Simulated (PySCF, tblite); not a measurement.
# BrN₂F, a complex of two parts: NMR shifts, interaction energy, infrared bands, spin-spin couplings and core binding energies, part 2 of 4

tblite 0.8.0 and PySCF 2.14.0. Atoms count from 0, parts from 1. The steps go on from the part before.

### Step 5. Coupled-cluster interaction energy: CCSD(T) and MP2

What the job is given:

```
{"job": {"kind": "intercc", "basis": "aug-cc-pVDZ", "basis_mid": "aug-cc-pVTZ", "basis_large": "aug-cc-pVQZ"}, "charge": 0, "multiplicity": 1, "parts": [{"atoms": "0-1", "charge": 0, "multiplicity": 1}, {"atoms": "2-3", "charge": 0, "multiplicity": 1}]}
Br     1.003868     0.029659     0.095518
F     -0.716521    -0.178650    -0.169835
N     -3.402963     1.252941     1.267512
N     -2.686189     1.180426     2.084538
```

Level: CCSD(T)/aug-cc-pVDZ and MP2/aug-cc-pVTZ, aug-cc-pVQZ counterpoise interaction energy, frozen core, gas phase.

Log:

```text
part 1, own basis, geometry of the cluster
final grid: 24680 points
cycle   1  E = -2671.8397745369  dE = -1.039e+00  |g| = 3.902e-01  |ddm| = 2.180e+00
cycle   2  E = -2671.8618518263  dE = -2.208e-02  |g| = 2.289e-01  |ddm| = 5.399e-01
cycle   3  E = -2671.8687132767  dE = -6.861e-03  |g| = 4.530e-02  |ddm| = 2.042e-01
cycle   4  E = -2671.8690669977  dE = -3.537e-04  |g| = 1.062e-02  |ddm| = 4.781e-02
cycle   5  E = -2671.8690987383  dE = -3.174e-05  |g| = 2.450e-03  |ddm| = 1.295e-02
cycle   6  E = -2671.8691003324  dE = -1.594e-06  |g| = 4.041e-04  |ddm| = 2.942e-03
cycle   7  E = -2671.8691004237  dE = -9.133e-08  |g| = 9.355e-05  |ddm| = 8.181e-04
cycle   8  E = -2671.8691004292  dE = -5.502e-09  |g| = 3.826e-05  |ddm| = 2.148e-04
cycle   9  E = -2671.8691004300  dE = -7.958e-10  |g| = 1.168e-05  |ddm| = 7.712e-05
converged SCF energy = -2671.8691004300

part 2, own basis, geometry of the cluster
final grid: 21984 points
cycle   1  E = -108.9653261666  dE =  7.713e-02  |g| = 2.932e-01  |ddm| = 2.640e+00
cycle   2  E = -108.9844968651  dE = -1.917e-02  |g| = 9.144e-02  |ddm| = 5.312e-01
cycle   3  E = -108.9859674900  dE = -1.471e-03  |g| = 1.585e-02  |ddm| = 1.263e-01
cycle   4  E = -108.9860634954  dE = -9.601e-05  |g| = 1.928e-03  |ddm| = 3.858e-02
cycle   5  E = -108.9860645811  dE = -1.086e-06  |g| = 1.977e-04  |ddm| = 4.669e-03
cycle   6  E = -108.9860646014  dE = -2.030e-08  |g| = 4.489e-05  |ddm| = 5.102e-04
cycle   7  E = -108.9860646025  dE = -1.129e-09  |g| = 4.586e-06  |ddm| = 1.515e-04
cycle   8  E = -108.9860646025  dE = -8.185e-12  |g| = 3.124e-07  |ddm| = 1.923e-05
converged SCF energy = -108.9860646025

part 1, own basis, relaxed alone
final grid: 24680 points
cycle   1  E = -2671.8397664735  dE = -1.039e+00  |g| = 3.903e-01  |ddm| = 2.179e+00
cycle   2  E = -2671.8618433967  dE = -2.208e-02  |g| = 2.289e-01  |ddm| = 5.399e-01
cycle   3  E = -2671.8687086756  dE = -6.865e-03  |g| = 4.530e-02  |ddm| = 2.042e-01
cycle   4  E = -2671.8690624255  dE = -3.537e-04  |g| = 1.062e-02  |ddm| = 4.781e-02
cycle   5  E = -2671.8690941645  dE = -3.174e-05  |g| = 2.450e-03  |ddm| = 1.295e-02
cycle   6  E = -2671.8690957579  dE = -1.593e-06  |g| = 4.039e-04  |ddm| = 2.942e-03
cycle   7  E = -2671.8690958490  dE = -9.113e-08  |g| = 9.334e-05  |ddm| = 8.175e-04
cycle   8  E = -2671.8690958545  dE = -5.479e-09  |g| = 3.815e-05  |ddm| = 2.142e-04
cycle   9  E = -2671.8690958553  dE = -7.713e-10  |g| = 1.165e-05  |ddm| = 7.676e-05
converged SCF energy = -2671.8690958553

part 2, own basis, relaxed alone
final grid: 21984 points
cycle   1  E = -108.9652952525  dE =  7.666e-02  |g| = 2.933e-01  |ddm| = 2.639e+00
cycle   2  E = -108.9844753363  dE = -1.918e-02  |g| = 9.147e-02  |ddm| = 5.313e-01
cycle   3  E = -108.9859468147  dE = -1.471e-03  |g| = 1.585e-02  |ddm| = 1.263e-01
cycle   4  E = -108.9860428792  dE = -9.606e-05  |g| = 1.928e-03  |ddm| = 3.859e-02
cycle   5  E = -108.9860439654  dE = -1.086e-06  |g| = 1.977e-04  |ddm| = 4.670e-03
cycle   6  E = -108.9860439857  dE = -2.030e-08  |g| = 4.490e-05  |ddm| = 5.101e-04
cycle   7  E = -108.9860439868  dE = -1.128e-09  |g| = 4.587e-06  |ddm| = 1.515e-04
cycle   8  E = -108.9860439868  dE = -7.873e-12  |g| = 3.126e-07  |ddm| = 1.923e-05
converged SCF energy = -108.9860439868

cluster
final grid: 5664 points
cycle   1  E = -2780.8550037495  dE = -1.422e-04  |g| = 3.576e-03  |ddm| = 1.237e-01
cycle   2  E = -2780.8550080564  dE = -4.307e-06  |g| = 1.647e-03  |ddm| = 1.549e-02
cycle   3  E = -2780.8550086020  dE = -5.456e-07  |g| = 8.856e-04  |ddm| = 2.895e-03
cycle   4  E = -2780.8550087919  dE = -1.899e-07  |g| = 1.440e-04  |ddm| = 1.415e-03
cycle   5  E = -2780.8550088055  dE = -1.365e-08  |g| = 5.353e-05  |ddm| = 3.764e-04
cycle   6  E = -2780.8550088073  dE = -1.735e-09  |g| = 2.084e-05  |ddm| = 1.460e-04
cycle   7  E = -2780.8550088075  dE = -2.105e-10  |g| = 1.045e-05  |ddm| = 4.073e-05
converged SCF energy = -2780.8550088075

part 1 in the basis of the cluster
final grid: 5664 points
cycle   1  E = -2671.8691427972  dE = -4.189e-05  |g| = 1.165e-03  |ddm| = 1.071e-01
cycle   2  E = -2671.8691434606  dE = -6.633e-07  |g| = 1.684e-04  |ddm| = 1.299e-02
cycle   3  E = -2671.8691434782  dE = -1.769e-08  |g| = 1.317e-05  |ddm| = 2.115e-03
cycle   4  E = -2671.8691434784  dE = -1.287e-10  |g| = 4.824e-06  |ddm| = 9.890e-05
converged SCF energy = -2671.8691434784

part 2 in the basis of the cluster
final grid: 5664 points
cycle   1  E = -108.9861070279  dE = -4.232e-05  |g| = 1.239e-03  |ddm| = 5.258e-02
cycle   2  E = -108.9861075547  dE = -5.268e-07  |g| = 1.534e-04  |ddm| = 5.782e-03
cycle   3  E = -108.9861075656  dE = -1.084e-08  |g| = 1.166e-05  |ddm| = 8.985e-04
cycle   4  E = -108.9861075656  dE = -7.560e-11  |g| = 2.933e-06  |ddm| = 5.681e-05
converged SCF energy = -108.9861075656

Interaction energy (kcal/mol)
  counterpoise       -0.552
  uncorrected        -0.822
  dispersion part     0.000
  deformation         0.011
  binding            -0.540

Decomposition of the uncorrected value (kcal/mol)
  electrostatic      -0.244
  Pauli               0.434
  orbital            -0.092
  dispersion          0.000
  correlation        -0.921

Charge of each part in the cluster: 0.001 -0.001
part 1, own basis, geometry of the cluster
final grid: 24680 points
cycle   1  E = -2671.8489998947  dE = -1.051e+00  |g| = 4.232e-01  |ddm| = 6.770e+00
cycle   2  E = -2671.8719761762  dE = -2.298e-02  |g| = 2.554e-01  |ddm| = 9.471e-01
cycle   3  E = -2671.8796507475  dE = -7.675e-03  |g| = 4.525e-02  |ddm| = 4.176e-01
cycle   4  E = -2671.8799986864  dE = -3.479e-04  |g| = 1.213e-02  |ddm| = 5.090e-02
cycle   5  E = -2671.8800338796  dE = -3.519e-05  |g| = 3.329e-03  |ddm| = 2.147e-02
cycle   6  E = -2671.8800362903  dE = -2.411e-06  |g| = 5.131e-04  |ddm| = 5.049e-03
cycle   7  E = -2671.8800364225  dE = -1.322e-07  |g| = 1.315e-04  |ddm| = 1.177e-03
cycle   8  E = -2671.8800364331  dE = -1.057e-08  |g| = 5.452e-05  |ddm| = 3.358e-04
cycle   9  E = -2671.8800364347  dE = -1.660e-09  |g| = 1.578e-05  |ddm| = 1.320e-04
cycle  10  E = -2671.8800364349  dE = -1.742e-10  |g| = 2.936e-06  |ddm| = 5.292e-05
converged SCF energy = -2671.8800364349

part 2, own basis, geometry of the cluster
final grid: 21984 points
cycle   1  E = -108.9724875124  dE =  7.449e-02  |g| = 2.931e-01  |ddm| = 2.703e+00
cycle   2  E = -108.9913982632  dE = -1.891e-02  |g| = 9.266e-02  |ddm| = 5.048e-01
cycle   3  E = -108.9928730639  dE = -1.475e-03  |g| = 1.613e-02  |ddm| = 1.180e-01
cycle   4  E = -108.9929704754  dE = -9.741e-05  |g| = 2.090e-03  |ddm| = 3.691e-02
cycle   5  E = -108.9929717261  dE = -1.251e-06  |g| = 2.044e-04  |ddm| = 4.578e-03
cycle   6  E = -108.9929717475  dE = -2.142e-08  |g| = 4.628e-05  |ddm| = 4.825e-04
cycle   7  E = -108.9929717487  dE = -1.150e-09  |g| = 4.909e-06  |ddm| = 1.254e-04
cycle   8  E = -108.9929717487  dE = -1.052e-11  |g| = 3.844e-07  |ddm| = 1.213e-05
converged SCF energy = -108.9929717487

part 1, own basis, relaxed alone
final grid: 24680 points
cycle   1  E = -2671.8489913036  dE = -1.051e+00  |g| = 4.232e-01  |ddm| = 6.770e+00
cycle   2  E = -2671.8719672018  dE = -2.298e-02  |g| = 2.555e-01  |ddm| = 9.472e-01
cycle   3  E = -2671.8796457634  dE = -7.679e-03  |g| = 4.525e-02  |ddm| = 4.176e-01
cycle   4  E = -2671.8799937406  dE = -3.480e-04  |g| = 1.213e-02  |ddm| = 5.090e-02
cycle   5  E = -2671.8800289335  dE = -3.519e-05  |g| = 3.328e-03  |ddm| = 2.148e-02
cycle   6  E = -2671.8800313435  dE = -2.410e-06  |g| = 5.129e-04  |ddm| = 5.049e-03
cycle   7  E = -2671.8800314754  dE = -1.320e-07  |g| = 1.313e-04  |ddm| = 1.176e-03
cycle   8  E = -2671.8800314860  dE = -1.054e-08  |g| = 5.440e-05  |ddm| = 3.352e-04
cycle   9  E = -2671.8800314876  dE = -1.620e-09  |g| = 1.575e-05  |ddm| = 1.315e-04
cycle  10  E = -2671.8800314878  dE = -2.124e-10  |g| = 2.939e-06  |ddm| = 5.282e-05
converged SCF energy = -2671.8800314878

part 2, own basis, relaxed alone
final grid: 21984 points
cycle   1  E = -108.9724553591  dE =  7.403e-02  |g| = 2.932e-01  |ddm| = 2.702e+00
cycle   2  E = -108.9913755205  dE = -1.892e-02  |g| = 9.268e-02  |ddm| = 5.049e-01
cycle   3  E = -108.9928511934  dE = -1.476e-03  |g| = 1.613e-02  |ddm| = 1.180e-01
cycle   4  E = -108.9929486653  dE = -9.747e-05  |g| = 2.090e-03  |ddm| = 3.692e-02
cycle   5  E = -108.9929499167  dE = -1.251e-06  |g| = 2.044e-04  |ddm| = 4.579e-03
cycle   6  E = -108.9929499381  dE = -2.142e-08  |g| = 4.629e-05  |ddm| = 4.824e-04
cycle   7  E = -108.9929499392  dE = -1.150e-09  |g| = 4.911e-06  |ddm| = 1.254e-04
cycle   8  E = -108.9929499393  dE = -1.035e-11  |g| = 3.845e-07  |ddm| = 1.213e-05
converged SCF energy = -108.9929499393

cluster
final grid: 5664 points
cycle   1  E = -2780.8727965477  dE = -9.575e-05  |g| = 3.366e-03  |ddm| = 1.084e-01
cycle   2  E = -2780.8727999677  dE = -3.420e-06  |g| = 1.644e-03  |ddm| = 1.251e-02
cycle   3  E = -2780.8728005046  dE = -5.369e-07  |g| = 8.079e-04  |ddm| = 2.541e-03
cycle   4  E = -2780.8728006700  dE = -1.653e-07  |g| = 1.483e-04  |ddm| = 1.198e-03
cycle   5  E = -2780.8728006842  dE = -1.423e-08  |g| = 5.219e-05  |ddm| = 3.731e-04
cycle   6  E = -2780.8728006858  dE = -1.624e-09  |g| = 2.058e-05  |ddm| = 1.400e-04
cycle   7  E = -2780.8728006861  dE = -2.128e-10  |g| = 9.968e-06  |ddm| = 4.107e-05
converged SCF energy = -2780.8728006861

part 1 in the basis of the cluster
final grid: 5664 points
cycle   1  E = -2671.8800569381  dE = -2.000e-05  |g| = 7.624e-04  |ddm| = 9.511e-02
cycle   2  E = -2671.8800571325  dE = -1.945e-07  |g| = 8.527e-05  |ddm| = 9.696e-03
cycle   3  E = -2671.8800571359  dE = -3.352e-09  |g| = 8.608e-06  |ddm| = 1.307e-03
cycle   4  E = -2671.8800571359  dE = -3.229e-11  |g| = 4.637e-06  |ddm| = 6.276e-05
converged SCF energy = -2671.8800571359

part 2 in the basis of the cluster
final grid: 5664 points
cycle   1  E = -108.9929862566  dE = -1.439e-05  |g| = 7.659e-04  |ddm| = 4.300e-02
cycle   2  E = -108.9929864740  dE = -2.174e-07  |g| = 1.046e-04  |ddm| = 4.816e-03
cycle   3  E = -108.9929864788  dE = -4.875e-09  |g| = 7.027e-06  |ddm| = 7.416e-04
cycle   4  E = -108.9929864789  dE = -2.763e-11  |g| = 1.145e-06  |ddm| = 3.487e-05
converged SCF energy = -108.9929864789

Interaction energy (kcal/mol)
  counterpoise       -0.579
  uncorrected        -0.752
  dispersion part     0.000
  deformation         0.009
  binding            -0.570

Decomposition of the uncorrected value (kcal/mol)
  electrostatic      -0.246
  Pauli               0.439
  orbital            -0.063
  dispersion          0.000
  correlation        -0.883

Charge of each part in the cluster: 0.001 -0.001
part 1 in the basis of the cluster: E(HF) = -2671.766547440  E2 = -0.351669713  E(CCSD corr) = -0.363094011  (T) = -0.010154474
part 2 in the basis of the cluster: E(HF) = -108.961591927  E2 = -0.314833066  E(CCSD corr) = -0.318072384  (T) = -0.013158615
cluster: E(HF) = -2780.727893374  E2 = -0.667485131  E(CCSD corr) = -0.681897884  (T) = -0.023431322

Counterpoise interaction energy (kcal/mol)
  hf_small                   0.154
  mp2_small                 -0.462
  ccsd_small                -0.305
  ccsdt_small               -0.379
  hf_large                   0.152
  mp2_large                 -0.579
  hf_middle                  0.152
  mp2_middle                -0.552
  scs_mp2_large             -0.420
  mp2_limit                 -0.599
  ccsdt_less_mp2             0.083
  ccsdt_limit_estimate      -0.516
  bsse_mp2_large             0.173
```

Wall time 2.7 min (1 thread of Intel Xeon Platinum 8259CL at 2.50GHz, shared host); peak memory 1.5 GiB.

Contacts at this geometry (a selection, picked against the atoms' radii; other short pairs can be missing):

```tsv
atoms	distance (Å)	kind (by distance and angle)	angle (°)
F1···N3	3.29	at van der Waals distance	–
```

Differences are taken before rounding.

```tsv
method	interaction energy (kcal/mol)	from CCSD(T), limit estimate (kcal/mol)
HF/aug-cc-pVDZ	0.15	+0.67
MP2/aug-cc-pVDZ	-0.46	+0.05
CCSD/aug-cc-pVDZ	-0.30	+0.21
CCSD(T)/aug-cc-pVDZ	-0.38	+0.14
HF/aug-cc-pVQZ	0.15	+0.67
MP2/aug-cc-pVQZ	-0.58	-0.06
SCS-MP2/aug-cc-pVQZ	-0.42	+0.10
MP2, extrapolated	-0.60	-0.08
CCSD(T), limit estimate	-0.52	0
```

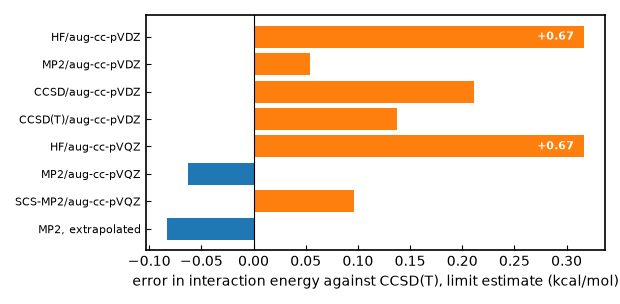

Deviations from CCSD(T), limit estimate, method by method. Bars with a number in them are cut short.

### Step 6. Interaction energy: wB97M-D3(BJ)/def2-TZVPD

What the job is given:

```
{"job": {"kind": "inter", "xc": "wB97M-D3(BJ)", "basis": "def2-TZVPD", "pairs": false}, "charge": 0, "multiplicity": 1, "parts": [{"atoms": "0-1", "charge": 0, "multiplicity": 1}, {"atoms": "2-3", "charge": 0, "multiplicity": 1}]}
Br     1.003868     0.029659     0.095518
F     -0.716521    -0.178650    -0.169835
N     -3.402963     1.252941     1.267512
N     -2.686189     1.180426     2.084538
```

Level: wB97M-D3(BJ)/def2-TZVPD interaction energy, counterpoise and uncorrected, gas phase.

Log:

```text
part 1, own basis, geometry of the cluster
coarse grid: 12632 points
cycle   1  E = -2673.9654025248  dE = -9.800e-01  |g| = 4.904e-01  |ddm| = 1.348e+00
cycle   2  E = -2673.9657524762  dE = -3.500e-04  |g| = 5.163e-01  |ddm| = 4.647e-01
cycle   3  E = -2673.9983447435  dE = -3.259e-02  |g| = 8.517e-02  |ddm| = 2.389e-01
cycle   4  E = -2673.9993660586  dE = -1.021e-03  |g| = 1.436e-02  |ddm| = 3.917e-02
cycle   5  E = -2673.9994068861  dE = -4.083e-05  |g| = 3.912e-03  |ddm| = 9.501e-03
cycle   6  E = -2673.9994108769  dE = -3.991e-06  |g| = 8.104e-04  |ddm| = 3.076e-03
final grid: 24680 points
cycle   7  E = -2673.9993639242  dE = -4.151e-07  |g| = 4.539e-04  |ddm| = 1.156e-03
cycle   8  E = -2673.9993639695  dE = -4.534e-08  |g| = 5.241e-04  |ddm| = 6.091e-04
cycle   9  E = -2673.9993640117  dE = -4.214e-08  |g| = 8.315e-05  |ddm| = 2.152e-04
cycle  10  E = -2673.9993640165  dE = -4.811e-09  |g| = 4.043e-05  |ddm| = 1.239e-04
cycle  11  E = -2673.9993640172  dE = -6.953e-10  |g| = 3.592e-06  |ddm| = 5.969e-05
converged SCF energy = -2673.9993640172

part 2, own basis, geometry of the cluster
coarse grid: 10240 points
cycle   1  E = -109.6052017662  dE =  6.660e-02  |g| = 1.618e-01  |ddm| = 1.307e+00
cycle   2  E = -109.6106649467  dE = -5.463e-03  |g| = 7.038e-02  |ddm| = 1.475e-01
cycle   3  E = -109.6114770595  dE = -8.121e-04  |g| = 6.604e-03  |ddm| = 4.440e-02
cycle   4  E = -109.6114912717  dE = -1.421e-05  |g| = 1.061e-03  |ddm| = 1.800e-02
cycle   5  E = -109.6114917433  dE = -4.716e-07  |g| = 2.343e-04  |ddm| = 1.201e-03
final grid: 21984 points
cycle   6  E = -109.6114915475  dE = -3.419e-08  |g| = 7.875e-05  |ddm| = 5.817e-04
cycle   7  E = -109.6114915503  dE = -2.737e-09  |g| = 3.017e-05  |ddm| = 1.411e-04
cycle   8  E = -109.6114915505  dE = -2.760e-10  |g| = 8.342e-06  |ddm| = 5.231e-05
converged SCF energy = -109.6114915505

part 1, own basis, relaxed alone
coarse grid: 12632 points
cycle   1  E = -2673.9653745922  dE = -9.802e-01  |g| = 4.904e-01  |ddm| = 1.348e+00
cycle   2  E = -2673.9657116763  dE = -3.371e-04  |g| = 5.164e-01  |ddm| = 4.647e-01
cycle   3  E = -2673.9983215156  dE = -3.261e-02  |g| = 8.517e-02  |ddm| = 2.389e-01
cycle   4  E = -2673.9993430303  dE = -1.022e-03  |g| = 1.436e-02  |ddm| = 3.917e-02
cycle   5  E = -2673.9993838796  dE = -4.085e-05  |g| = 3.912e-03  |ddm| = 9.505e-03
cycle   6  E = -2673.9993878728  dE = -3.993e-06  |g| = 8.106e-04  |ddm| = 3.078e-03
final grid: 24680 points
cycle   7  E = -2673.9993568024  dE = -3.820e-07  |g| = 4.343e-04  |ddm| = 1.010e-03
cycle   8  E = -2673.9993568439  dE = -4.151e-08  |g| = 5.022e-04  |ddm| = 5.857e-04
cycle   9  E = -2673.9993568826  dE = -3.872e-08  |g| = 7.920e-05  |ddm| = 2.065e-04
cycle  10  E = -2673.9993568869  dE = -4.336e-09  |g| = 3.846e-05  |ddm| = 1.180e-04
cycle  11  E = -2673.9993568876  dE = -6.562e-10  |g| = 2.876e-06  |ddm| = 5.750e-05
converged SCF energy = -2673.9993568876

part 2, own basis, relaxed alone
coarse grid: 10240 points
cycle   1  E = -109.6051940403  dE =  6.621e-02  |g| = 1.619e-01  |ddm| = 1.307e+00
cycle   2  E = -109.6106631707  dE = -5.469e-03  |g| = 7.044e-02  |ddm| = 1.476e-01
cycle   3  E = -109.6114767952  dE = -8.136e-04  |g| = 6.603e-03  |ddm| = 4.443e-02
cycle   4  E = -109.6114910066  dE = -1.421e-05  |g| = 1.061e-03  |ddm| = 1.800e-02
cycle   5  E = -109.6114914783  dE = -4.717e-07  |g| = 2.343e-04  |ddm| = 1.201e-03
final grid: 21984 points
cycle   6  E = -109.6114914818  dE = -3.395e-08  |g| = 7.868e-05  |ddm| = 5.849e-04
cycle   7  E = -109.6114914845  dE = -2.731e-09  |g| = 3.015e-05  |ddm| = 1.417e-04
cycle   8  E = -109.6114914848  dE = -2.748e-10  |g| = 8.322e-06  |ddm| = 5.235e-05
converged SCF energy = -109.6114914848

cluster
final grid: 46664 points
cycle   1  E = -2783.6109825351  dE = -1.442e-04  |g| = 3.629e-03  |ddm| = 1.098e-01
cycle   2  E = -2783.6109867103  dE = -4.175e-06  |g| = 2.671e-03  |ddm| = 1.365e-02
cycle   3  E = -2783.6109877127  dE = -1.002e-06  |g| = 1.381e-03  |ddm| = 2.100e-03
cycle   4  E = -2783.6109880832  dE = -3.705e-07  |g| = 2.541e-04  |ddm| = 1.211e-03
cycle   5  E = -2783.6109880976  dE = -1.438e-08  |g| = 1.177e-04  |ddm| = 3.815e-04
cycle   6  E = -2783.6109880998  dE = -2.204e-09  |g| = 2.386e-05  |ddm| = 6.402e-05
cycle   7  E = -2783.6109881000  dE = -2.055e-10  |g| = 8.800e-06  |ddm| = 3.225e-05
converged SCF energy = -2783.6109881000

part 1 in the basis of the cluster
final grid: 46664 points
cycle   1  E = -2673.9994153077  dE = -5.182e-05  |g| = 9.777e-04  |ddm| = 1.028e-01
cycle   2  E = -2673.9994157406  dE = -4.329e-07  |g| = 1.482e-04  |ddm| = 1.147e-02
cycle   3  E = -2673.9994157509  dE = -1.024e-08  |g| = 8.060e-05  |ddm| = 1.805e-03
cycle   4  E = -2673.9994157516  dE = -7.753e-10  |g| = 2.560e-05  |ddm| = 8.676e-05
converged SCF energy = -2673.9994157516

part 2 in the basis of the cluster
final grid: 46664 points
cycle   1  E = -109.6115366049  dE = -4.530e-05  |g| = 1.436e-03  |ddm| = 5.436e-02
cycle   2  E = -109.6115382063  dE = -1.601e-06  |g| = 2.941e-04  |ddm| = 8.422e-03
cycle   3  E = -109.6115382828  dE = -7.647e-08  |g| = 4.278e-05  |ddm| = 1.930e-03
cycle   4  E = -109.6115382833  dE = -4.943e-10  |g| = 9.175e-06  |ddm| = 1.038e-04
converged SCF energy = -109.6115382833

Interaction energy (kcal/mol)
  counterpoise       -0.415
  uncorrected        -0.477
  dispersion part    -0.394
  deformation        -0.005
  binding            -0.420

Decomposition of the uncorrected value (kcal/mol)
  electrostatic      -0.288
  Pauli               0.298
  orbital            -0.094
  dispersion         -0.394

Charge of each part in the cluster: 0.001 -0.001
```

Run time: 20 s. Hardware: 1 thread of Intel Xeon Platinum 8259CL at 2.50GHz, shared host; peak memory 0.81 GiB.

Contacts at this geometry (a selection, picked against the atoms' radii; other short pairs can be missing):

```tsv
atoms	distance (Å)	kind (by distance and angle)	angle (°)
F1···N3	3.29	at van der Waals distance	–
```

The decomposition goes in steps from the parts' own densities: electrostatics between them unchanged, then the rise on making their orbitals orthogonal (called Pauli here; it holds the exchange-correlation between the parts too, so it can be small or negative at long range), then orbital relaxation, then the dispersion term. Charges of the parts share the cluster's density out in proportion to the parts' own densities.

The SCF energies in the log hold no dispersion term; the tabulated energies do.

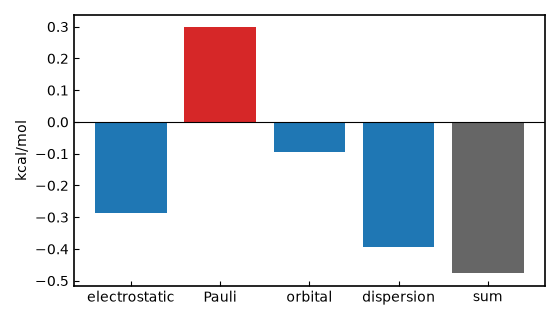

The terms of the uncorrected interaction energy.

The parts:

```tsv
part	SMILES	deformation (kcal/mol)	HOMO alone (eV)	charge in the cluster (e)
1	FBr	0.00	-11.30	0.001
2	N#N	0.00	-14.90	-0.001
```

(Continued in part 3 of 4.)
